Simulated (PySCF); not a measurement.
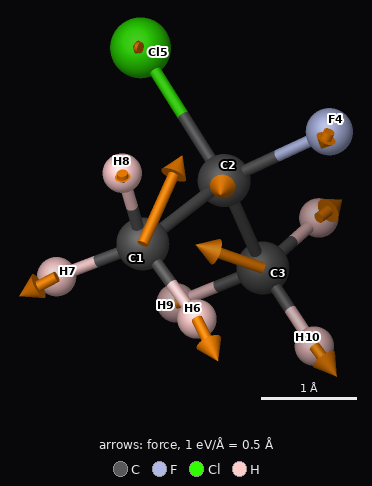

Starting geometry of C₃H₆ClF with the computed forces as orange arrows. A ball-and-stick model, seen from a free direction.

The start comes from GFN2-xTB. Its atoms were then displaced at random by about 0.01 Å.

All numbers below come from PBE0-D3(BJ)/def2-SVP geometry optimisation, gas phase (PySCF). 

### Is this structure relaxed? If not, where do the atoms go?

It isn't relaxed: the largest force vector, on a C atom, is 2.20 eV/Å. The final displacements follow the starting forces only in part (cosine between the two patterns 0.67). The largest move after the best rigid fit is that of the F atom, 0.042 Å. By element the largest moves are F 0.042 Å, H 0.032 Å, C 0.031 Å, Cl 0.020 Å. Near-neighbour distances that change, for instance: C–C 1.549 → 1.509 Å, C–H 1.072 → 1.098 Å, C–C 1.526 → 1.509 Å, C–Cl 1.796 → 1.810 Å. Bond angles that change, for instance: H–C–H 112.1° → 109.3°, C–C–H 108.4° → 110.7°. Over 8 geometry steps the energy falls by 0.093 eV.

The PBE0-D3(BJ)/def2-SVP geometry optimisation behind this (11 atoms in its input) needed 32 s of wall time on one thread of Intel Xeon Platinum 8375C, with a peak memory of 0.45 GiB. The host was shared, so the time is rough.
